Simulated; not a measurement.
# CdTe16Pb15: band edges up the ladder, part 2 of 3

Aim: the gap, band edges and levels at named points of CdTe16Pb15.

DFT PBEsol, scalar-relativistic, plane waves, PAW.

### Step 3. The relaxation

Input file input.yaml:

```yaml
crystal:
  lattice:
    - [-6.45875, 6.45875, -6.45875]
    - [6.45875, 6.45875, 6.45875]
    - [6.45875, -6.45875, -6.45875]
  atoms:
    - { symbol: Te, position: [0.25, 0.5, 0.75] }
    - { symbol: Te, position: [0.0, 0.75, 0.75] }
    - { symbol: Te, position: [0.5, 0.5, 0.5] }
    - { symbol: Te, position: [0.75, 0.0, 0.75] }
    - { symbol: Te, position: [0.25, 0.75, 0.5] }
    - { symbol: Te, position: [0.5, 0.25, 0.75] }
    - { symbol: Te, position: [0.0, 0.0, 0.5] }
    - { symbol: Te, position: [0.75, 0.5, 0.25] }
    - { symbol: Te, position: [0.5, 0.75, 0.25] }
    - { symbol: Te, position: [0.75, 0.25, 0.5] }
    - { symbol: Te, position: [0.0, 0.5, 0.0] }
    - { symbol: Te, position: [0.25, 0.0, 0.25] }
    - { symbol: Te, position: [0.0, 0.25, 0.25] }
    - { symbol: Te, position: [0.75, 0.75, 0.0] }
    - { symbol: Te, position: [0.5, 0.0, 0.0] }
    - { symbol: Te, position: [0.25, 0.25, 0.0] }
    - { symbol: Cd, position: [0.25, 0.0, 0.75] }
    - { symbol: Pb, position: [0.0, 0.25, 0.75] }
    - { symbol: Pb, position: [0.5, 0.0, 0.5] }
    - { symbol: Pb, position: [0.75, 0.5, 0.75] }
    - { symbol: Pb, position: [0.25, 0.25, 0.5] }
    - { symbol: Pb, position: [0.5, 0.75, 0.75] }
    - { symbol: Pb, position: [0.0, 0.5, 0.5] }
    - { symbol: Pb, position: [0.75, 0.0, 0.25] }
    - { symbol: Pb, position: [0.5, 0.25, 0.25] }
    - { symbol: Pb, position: [0.75, 0.75, 0.5] }
    - { symbol: Pb, position: [0.0, 0.0, 0.0] }
    - { symbol: Pb, position: [0.25, 0.5, 0.25] }
    - { symbol: Pb, position: [0.0, 0.75, 0.25] }
    - { symbol: Pb, position: [0.75, 0.25, 0.0] }
    - { symbol: Pb, position: [0.5, 0.5, 0.0] }
    - { symbol: Pb, position: [0.25, 0.75, 0.0] }
basis:
  ecutwfc: 420
kpoints:
  mp_grid: { grid: [4, 4, 4] }
hamiltonian:
  xc: pbesol
scf:
  occupations: { method: gaussian, width: 0.02 }
output:
  forces: true
  stress: true
  eigenvalues: true
relax:
  adjacent_minimum: "off"
  f_tol: 0.005
  max_steps: 80
  cell: { stress_tol: 0.05 }
```

The run is started by

```console
> dft run input.yaml --threads 8 --pin off --max-ram 22528MiB --backend cpu --events-out ev --progress --plain --runs-dir out
```

Output:

```text
Warning: RAYON_NUM_THREADS=8 ignored (pool sized by the plan → 8); use --threads N
Engine: dft, x86_64-unknown-linux-gnu
Pseudopotentials: kind: paw
Pseudopotential: Te, paw, valence charge 16, recommended cutoff 420 eV (normal), Te.paw
Pseudopotential: Cd, paw, valence charge 20, recommended cutoff 420 eV (normal), Cd.paw
Pseudopotential: Pb, paw, valence charge 14, recommended cutoff 420 eV (normal), Pb.paw
Functional definition: PBEsol
  exchange = pbesol_x
  correlation = pbesol_c
Crystal: 32 atoms, lattice volume = 1077.719 Å³
Basis set: ecut = 420 eV, 21001 PW (Γ), exchange–correlation on 150×150×150 points (8 copies of the dense FFT grid, shifted against one another)
Bands: 292, of which v1, the nominal top of the filled ones, is band 243 counted from 1 (242 counted from 0)
Symmetry: 48 space group operations
Space group: Im-3m (ITA 229), of the structure as read, at distance tolerance 1.0e-4 Å
k-points: 8 of 64
Non-local potential: Te, projectors of the file, l = 0: 2, l = 1: 2, l = 2: 2, l = 3: 2
Non-local potential: Cd, projectors of the file, l = 0: 3, l = 1: 2, l = 2: 2, l = 3: 1
Non-local potential: Pb, projectors of the file, l = 0: 2, l = 1: 2, l = 2: 2, l = 3: 2
PAW form: soft (Blöchl's): semilocal exchange-correlation on the pseudo side does not see the compensation charge
PAW frozen core: Te, regenerated for the run's functional, and the local potential with it (the file was generated under x = pbe(κ = 0.804, μ = 0.2195149727645171), c = pbe(β = 0.06672455060314922))
PAW frozen core: Cd, regenerated for the run's functional, and the local potential with it (the file was generated under x = pbe(κ = 0.804, μ = 0.2195149727645171), c = pbe(β = 0.06672455060314922))
PAW frozen core: Pb, regenerated for the run's functional, and the local potential with it (the file was generated under x = pbe(κ = 0.804, μ = 0.2195149727645171), c = pbe(β = 0.06672455060314922))
PAW one-centre angular grid: Te, 590 points (default); XC on 64 Gauss nodes
PAW one-centre angular grid: Cd, 590 points (default); XC on 64 Gauss nodes
PAW one-centre angular grid: Pb, 590 points (default); XC on 64 Gauss nodes
Initial density: superposition of atomic densities (neutral atoms: chi_scale 0, normalization atom), corrected by the library's trained network
Initial wavefunctions: pseudopotential atomic-orbital guess
Functional: x = pbesol(κ = 0.804, μ = 0.12345679012345678), c = pbesol(β = 0.046)
SCF iter   1: F=—  HF=-294943.632152 eV  |F-HF|=—  |Δ(HF+E_count)|=         —  Δρ=2.52e-3  dr2=1.35e-1  ethr=1.77e-3  ⟨swp⟩=6.8  Hψ=9011  notcnv=0  defer=46
preconditioner: auto → Resta (q_TF=auto, 2.389 Å⁻¹)  ε∞=3.1  [insulator: Δε(μ)=0.322 eV  Ē_g=13.756 eV  σ=0.020 eV  W_gap=1.00  n_scr=248 (ndim 8)  ℏωp=20.2 eV  f_vac=0.016  D(μ)=0.00/eV (n_scr^D=0)  ε∞_Penn≈3.1]
SCF iter   2: F=—  HF=-294943.598584 eV  |F-HF|=—  |Δ(HF+E_count)|=   3.36e-2  Δρ=1.06e-3  dr2=1.82e-2  ethr=2.77e-5  ⟨swp⟩=2.8  Hψ=4595  notcnv=0  defer=342
SCF iter   3: F=—  HF=-294943.595221 eV  |F-HF|=—  |Δ(HF+E_count)|=   3.36e-3  Δρ=3.30e-4  dr2=1.91e-3  ethr=3.75e-6  ⟨swp⟩=2.1  Hψ=2886  notcnv=0  defer=342
SCF iter   4: F=—  HF=-294943.595366 eV  |F-HF|=—  |Δ(HF+E_count)|=   1.46e-4  Δρ=1.29e-4  dr2=2.92e-4  ethr=3.94e-7  ⟨swp⟩=2.0  Hψ=2672  notcnv=0  defer=342
SCF iter   5: F=—  HF=-294943.595444 eV  |F-HF|=—  |Δ(HF+E_count)|=   7.79e-5  Δρ=3.65e-5  dr2=2.79e-5  ethr=6.02e-8  ⟨swp⟩=2.0  Hψ=2575  notcnv=0  defer=342
SCF iter   6: F=—  HF=-294943.595969 eV  |F-HF|=—  |Δ(HF+E_count)|=   5.25e-4  Δρ=1.23e-5  dr2=1.87e-6  ethr=5.73e-9  ⟨swp⟩=2.0  Hψ=3490  notcnv=0  defer=342
SCF iter   7: F=—  HF=-294943.595970 eV  |F-HF|=—  |Δ(HF+E_count)|=   9.99e-7  Δρ=6.25e-6  dr2=4.42e-7  ethr=3.85e-10  ⟨swp⟩=2.0  Hψ=3983  notcnv=0  defer=342
SCF iter   8: F=-294943.595970 eV  HF=-294943.595970 eV  |F-HF|=1.46e-8  |Δ(HF+E_count)|=   2.68e-8  Δρ=1.32e-6  dr2=1.60e-8  ethr=2.06e-11  ⟨swp⟩=11.8  Hψ=13894  notcnv=0
SCF 1 converged in 8 iterations: F = -294943.595970 eV  dr2 = 1.60e-8
relax step   1: F+E_penalty+E_count = -294943.59596972 eV  Δ(F+E_penalty+E_count) = +0.000e0 eV  max|allowed force component| = 3.811e-1 eV/Å  Δτ_max = 0.0000 Å  P = -0.790 GPa  Ω = 1077.719 Å³  (8 SCF iters, dr2 threshold 1.00e-7 eV, accepted)
[... 13 lines left out ...]
relax step   2: F+E_penalty+E_count = -294943.77193533 eV  Δ(F+E_penalty+E_count) = -1.760e-1 eV  max|allowed force component| = 3.677e-2 eV/Å  Δτ_max = 0.1267 Å  P = +0.537 GPa  Ω = 1044.752 Å³  energy of the carried Pulay correction = +4.659e-3 eV  (6 SCF iters, dr2 threshold 3.20e-6 eV, accepted)
[... 10 lines left out ...]
relax step   3: F+E_penalty+E_count = -294943.79134076 eV  Δ(F+E_penalty+E_count) = -1.941e-2 eV  max|allowed force component| = 1.308e-2 eV/Å  Δτ_max = 0.0135 Å  P = -0.018 GPa  Ω = 1057.223 Å³  energy of the carried Pulay correction = +2.868e-3 eV  (5 SCF iters, dr2 threshold 7.20e-7 eV, accepted)
[... 10 lines left out ...]
relax step   4: F+E_penalty+E_count = -294943.79156609 eV  Δ(F+E_penalty+E_count) = -2.253e-4 eV  max|allowed force component| = 1.034e-3 eV/Å  Δτ_max = 0.0034 Å  P = +0.000 GPa  Ω = 1056.815 Å³  energy of the carried Pulay correction = +2.926e-3 eV  (5 SCF iters, dr2 threshold 1.07e-8 eV, accepted)
[... 8 lines left out ...]
relax step   5: F+E_penalty+E_count = -294943.78862889 eV  Δ(F+E_penalty+E_count) = +2.937e-3 eV  max|allowed force component| = 1.032e-3 eV/Å  Δτ_max = 0.0000 Å  P = -0.000 GPa  Ω = 1056.815 Å³  stress off target by 2.92e-4 GPa  SCF on the basis re-selected at this cell (its energy is not comparable with the rows above)  (5 SCF iters)
basis re-selected at this cell: Δ(F+E_penalty+E_count) = +2.937e-3 eV, ΔP = -0.001 GPa vs the last step (what re-selecting the basis moved, of the pressure what is left beyond the Pulay correction that the steps carried, after the strain that the cell walked since its last selection, with what the two solves' SCF thresholds leave and, on support functions, any second-order correction that the steps lacked; it is no measure of the basis error at this ecutwfc). This SCF's stress stands 2.92e-4 GPa from its target on what of the cell is left free (relax.cell.stress_tol is 5.00e-2 GPa) and its largest allowed force component is 1.03e-3 eV/Å (relax.f_tol is 5.00e-3 eV/Å): within both
SCF converged after 5 iterations
Free energy (F): -294943.788629 eV
Harris-Foulkes:  -294943.788629 eV  (|F-HF|=1.16e-10)
Internal energy: -294943.788629 eV  (E = F + TS)
E sigma→0 (E₀):  -294943.788629 eV
Fermi energy:    9.051567 eV
--- Per-component energies (eV) ---
  E_band       = -5452.067199
  E_kinetic    = 7719.601356
  E_local      = -40782.412189  (includes V_loc(G=0)·N_el)
  E_nonlocal   = 393.787949
  E_hartree    = 21362.975774
  E_xc         = -5441.751088
  E_vxc        = -3886.405787  (∫ρ·V_xc dr)
  E_paw        = -231185.724392  (= ΣΔE_a)
  E_vpaw       = -11622.587508  (= ΣTr[D̂ρ^β])
  E_aug_tail   = -0.002459  (compensation charges beyond the density's cutoff)
  E_ewald      = -47017.534333
  E_core_change = 7.270752  (= ΣΔE_core)
  E_smearing   = -0.000000  (= −TS)
  E_closure    = 0.000000  (closes the sum)
  Σ components = -294943.788629   (vs F -294943.788629, Δ=0.00e0)
--- Forces (eV/Å), atoms counted from 1 ---
  atom   1  Te     0.00000000     0.00000000     0.00000000
  atom   2  Te    -0.00000000     0.00103215     0.00000000
  atom   3  Te     0.00000000     0.00000000    -0.00000000
  atom   4  Te     0.00000000    -0.00000000    -0.00000000
  atom   5  Te     0.00103215     0.00000000     0.00000000
  atom   6  Te     0.00000000    -0.00103215    -0.00000000
  atom   7  Te    -0.00000000     0.00000000    -0.00103215
  atom   8  Te     0.00000000    -0.00000000    -0.00000000
  atom   9  Te    -0.00000000    -0.00000000     0.00000000
  atom  10  Te     0.00000000    -0.00000000    -0.00000000
  atom  11  Te     0.00000000     0.00000000     0.00000000
  atom  12  Te     0.00000000     0.00000000     0.00000000
  atom  13  Te     0.00000000     0.00000000    -0.00000000
  atom  14  Te    -0.00000000     0.00000000     0.00000000
  atom  15  Te    -0.00000000     0.00000000     0.00103215
  atom  16  Te    -0.00103215    -0.00000000     0.00000000
  atom  17  Cd     0.00000000     0.00000000     0.00000000
  atom  18  Pb    -0.00013661    -0.00000000    -0.00013661
  atom  19  Pb     0.00013661    -0.00013661     0.00000000
  atom  20  Pb    -0.00000000    -0.00000000     0.00000000
  atom  21  Pb     0.00000000    -0.00013661    -0.00013661
  atom  22  Pb     0.00013661     0.00000000     0.00013661
  atom  23  Pb     0.00013661     0.00013661    -0.00000000
  atom  24  Pb    -0.00000000     0.00000000     0.00000000
  atom  25  Pb    -0.00013661    -0.00000000     0.00013661
  atom  26  Pb    -0.00000000     0.00013661    -0.00013661
  atom  27  Pb    -0.00013661     0.00013661     0.00000000
  atom  28  Pb    -0.00000000    -0.00000000    -0.00000000
  atom  29  Pb     0.00013661     0.00000000    -0.00013661
  atom  30  Pb     0.00000000    -0.00013661     0.00013661
  atom  31  Pb    -0.00013661    -0.00013661     0.00000000
  atom  32  Pb    -0.00000000     0.00013661     0.00013661
  max |Σ_I F_I| component: 3.44e-18 eV/Å
--- Stress (GPa, compression-positive) ---
       -0.000292       0.000000      -0.000000
       -0.000000      -0.000292      -0.000000
        0.000000      -0.000000      -0.000292
  P = ⅓ Tr σ = -0.0003 GPa (-0.003 kbar)
--- Band table (eV; the first three rows and the last of 8) ---
  k-point 0: bands = ["-93.4625", "-54.5571", "-54.5571", "-54.5571", "-27.3728", "-27.3725", "-27.3725", "-27.3725", "-27.3725", "-27.3725", "-27.3705", "-27.3705", "-27.3704", "-27.3704", "-27.3704", "-27.3702", "-27.3656", "-27.3656", "-27.3656", "-27.3654", "-27.3654", "-27.3654", "-27.3653", "-27.3653", "-27.3653", "-27.3651", "-27.3651", "-27.3651", "-27.3640", "-27.3640", "-27.3640", "-27.3640", "-27.3640", "-27.3639", "-27.3616", "-27.3616", "-27.3616", "-27.3616", "-27.3616", "-27.3615", "-27.3615", "-27.3615", "-27.3561", "-27.3561", "-27.3560", "-27.3560", "-27.3560", "-27.3557", "-27.3557", "-27.3557", "-27.3557", "-27.3556", "-27.3545", "-27.3545", "-27.3545", "-27.3545", "-27.3545", "-27.3545", "-27.3545", "-27.3545", "-27.3539", "-27.3535", "-27.3535", "-27.3535", "-27.3534", "-27.3534", "-27.3493", "-27.3492", "-27.3492", "-27.3492", "-27.3491", "-27.3491", "-27.3491", "-27.3491", "-27.3491", "-27.3487", "-27.3487", "-27.3487", "-27.3486", "-27.3486", "-27.3486", "-27.3482", "-27.3482", "-27.3482", "-7.9606", "-7.9606", "-7.9415", "-7.9392", "-7.9392", "-7.9389", "-7.9266", "-7.9113", "-7.9113", "-7.9113", "-7.9079", "-7.9079", "-7.9079", "-7.9050", "-7.9050", "-7.9050", "-7.8817", "-7.8817", "-7.8771", "-7.8771", "-7.8771", "-7.8760", "-7.8760", "-7.8760", "-7.8715", "-7.8715", "-7.8715", "-7.8677", "-7.8677", "-7.8677", "-7.8673", "-7.8673", "-7.8673", "-7.8671", "-7.8671", "-7.8671", "-7.8485", "-7.8485", "-7.8481", "-7.8481", "-7.8481", "-7.8415", "-7.8356", "-7.8356", "-7.8353", "-7.8353", "-7.8353", "-7.8348", "-7.8313", "-7.8313", "-7.8313", "-7.8313", "-7.8311", "-7.8311", "-7.8311", "-7.8311", "-7.8311", "-7.8298", "-7.8298", "-7.8298", "-7.8284", "-7.8284", "-7.8284", "-7.8277", "-7.8274", "-7.8274", "-7.8274", "-7.8274", "-7.8274", "-7.8274", "-7.8271", "-7.8271", "-7.8134", "-7.8134", "-7.8134", "-3.3305", "-2.0912", "-2.0912", "-2.0912", "-2.0857", "-2.0857", "-2.0857", "-2.0566", "-2.0566", "-2.0402", "-2.0402", "-2.0402", "-2.0038", "-1.6775", "-1.6775", "-1.5519", "0.4152", "0.4152", "0.5305", "0.5305", "0.5305", "0.8251", "0.8251", "0.8251", "0.8479", "0.8479", "0.8479", "0.8600", "0.8600", "0.8600", "0.9062", "0.9062", "1.3511", "1.5224", "1.5224", "2.9428", "4.1932", "4.1932", "4.1932", "5.0632", "5.5564", "5.5564", "5.5564", "5.5730", "5.6012", "5.6012", "5.6759", "5.6759", "5.6759", "5.7081", "5.7081", "5.7081", "5.9151", "5.9151", "5.9151", "6.0797", "6.0797", "6.0797", "7.4762", "7.4762", "7.4762", "7.6739", "7.6822", "7.6822", "7.6822", "7.6959", "7.6959", "7.6959", "7.7226", "7.7226", "7.7226", "7.8600", "7.8600", "8.1437", "8.1437", "8.1765", "8.1765", "8.1765", "8.1837", "8.1837", "8.1837", "8.2120", "8.2120", "8.2120", "9.5257", "10.4180", "10.4180", "10.4180", "10.4746", "10.4746", "10.4746", "10.4776", "10.4776", "10.5359", "10.5359", "10.5359", "10.5695", "10.5695", "10.5695", "10.5709", "10.5709", "10.5709", "10.6018", "10.6046", "10.6046", "11.1409", "11.1409", "11.1409", "11.5837", "12.0015", "12.0015", "12.0015", "13.0179", "13.0179", "13.0179", "13.3379", "13.3379", "13.3379", "13.4556", "13.4950", "13.4950", "13.6247", "13.6247", "13.6247", "13.7336", "13.7336", "13.7336", "14.3552", "14.3552", "14.3552", "14.6321", "14.6321", "14.6321"]
[... 3 lines left out ...]
--- Relaxed structure (4 steps of the walk, 4 accepted, 1 SCFs on fresh bases) ---
  F+E_penalty+E_count = -294943.78862889 eV   max|allowed force component| = 1.032e-3 eV/Å   (the final SCF, on the basis selected at the relaxed cell)
  cell:  # Å, volume = 1056.8150 Å³
    - [-6.416718589410666, 6.416718589410666, -6.416718589410666]
    - [6.416718589410666, 6.416718589410666, 6.416718589410666]
    - [6.416718589410666, -6.416718589410666, -6.416718589410666]
  atoms:
    - { symbol: Te, position: [0.24999999999999997, 0.5, 0.75] }
    - { symbol: Te, position: [0.00901801988610788, 0.7590180198861078, 0.75] }
    - { symbol: Te, position: [0.5, 0.5, 0.5] }
    - { symbol: Te, position: [0.75, -1.1068640332612772e-19, 0.75] }
    - { symbol: Te, position: [0.25000000000000006, 0.7590180198861078, 0.5090180198861078] }
    - { symbol: Te, position: [0.4909819801138921, 0.2409819801138921, 0.75] }
    - { symbol: Te, position: [0.009018019886107898, 0.0, 0.5090180198861078] }
    - { symbol: Te, position: [0.75, 0.5, 0.25] }
    - { symbol: Te, position: [0.5, 0.75, 0.25] }
    - { symbol: Te, position: [0.75, 0.25000000000000006, 0.5] }
    - { symbol: Te, position: [0.0, 0.5, 0.0] }
    - { symbol: Te, position: [0.25, -1.1068640332612782e-19, 0.25] }
    - { symbol: Te, position: [-2.0589769339102023e-19, 0.25, 0.25] }
    - { symbol: Te, position: [0.75, 0.75, -1.4399724034607664e-19] }
    - { symbol: Te, position: [0.49098198011389216, 0.0, -0.009018019886107842] }
    - { symbol: Te, position: [0.25, 0.24098198011389213, -0.009018019886107878] }
    - { symbol: Cd, position: [0.25, 0.0, 0.75] }
    - { symbol: Pb, position: [0.0006026887408454307, 0.24939731125915474, 0.7500000000000001] }
    - { symbol: Pb, position: [0.4993973112591546, 2.168404344971009e-19, 0.5006026887408455] }
    - { symbol: Pb, position: [0.75, 0.5000000000000001, 0.75] }
    - { symbol: Pb, position: [0.25000000000000006, 0.24939731125915457, 0.5006026887408455] }
    - { symbol: Pb, position: [0.4993973112591547, 0.7506026887408455, 0.75] }
    - { symbol: Pb, position: [0.0006026887408454217, 0.5012053774816908, 0.5006026887408453] }
    - { symbol: Pb, position: [0.75, 0.0, 0.25] }
    - { symbol: Pb, position: [0.49939731125915454, 0.24939731125915454, 0.24879462251830917] }
    - { symbol: Pb, position: [0.7512053774816908, 0.7506026887408453, 0.5006026887408455] }
    - { symbol: Pb, position: [0.0006026887408454218, 1.0842021724855044e-19, -0.0006026887408454219] }
    - { symbol: Pb, position: [0.24999999999999997, 0.5, 0.25] }
    - { symbol: Pb, position: [0.0006026887408454029, 0.7506026887408453, 0.2512053774816908] }
    - { symbol: Pb, position: [0.7487946225183093, 0.24939731125915474, -0.0006026887408454029] }
    - { symbol: Pb, position: [0.4993973112591547, 0.4987946225183093, -0.0006026887408454219] }
    - { symbol: Pb, position: [0.24999999999999994, 0.7506026887408453, -0.0006026887408454307] }
```

Wall time 80 s (8 threads of Intel Xeon 6975P-C (Granite Rapids), shared host); peak memory 9.8 GiB.

Relaxation path:

```
step  E - E(step 1) (eV/cell)  largest force component (eV/Å)  pressure (GPa)  volume (Å³)
   1                   0.0000                          0.3811           -0.79      1077.72
   2                  -0.1760                          0.0368            0.54      1044.75
   3                  -0.1954                          0.0131           -0.02      1057.22
   4                  -0.1956                          0.0010            0.00      1056.82
   5                  -0.1927                          0.0010            0.00      1056.82
```

Step 1 is the start. Step 5 repeats the geometry before it on a plane-wave basis chosen anew for that cell, so its energy need not be comparable with the rows above.

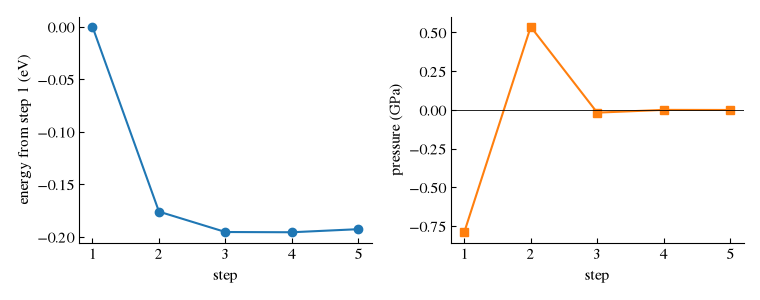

Energy and pressure along the relaxation.

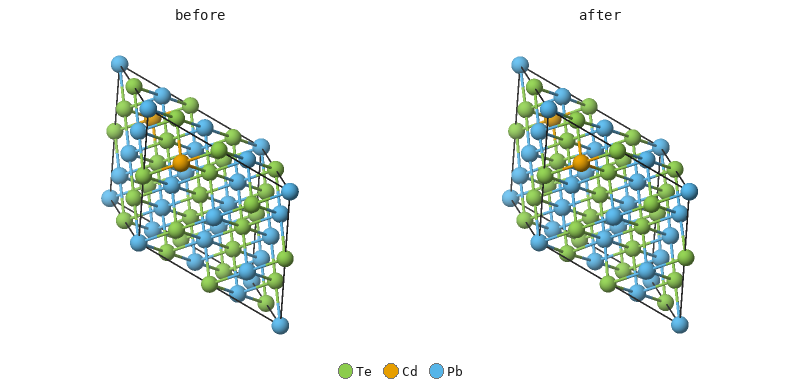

The structure before (left) and after (right) the relaxation, drawn at the same scale.

|  | before | after | change |
| --- | --- | --- | --- |
| a (Å) | 11.187 | 11.114 | -0.7 % |
| b (Å) | 11.187 | 11.114 | -0.7 % |
| c (Å) | 11.187 | 11.114 | -0.7 % |
| volume (Å³/atom) | 33.68 | 33.03 | -1.9 % |
| shortest distance (Å) | 3.229 | 3.093 | -4.2 % |
| space group (0.01 Å) | Im-3m | Im-3m | same |

Forces and stress were held to the start's 48 operations: a distortion of lower symmetry was not tested.

(Part 2 of 3 ends here.)
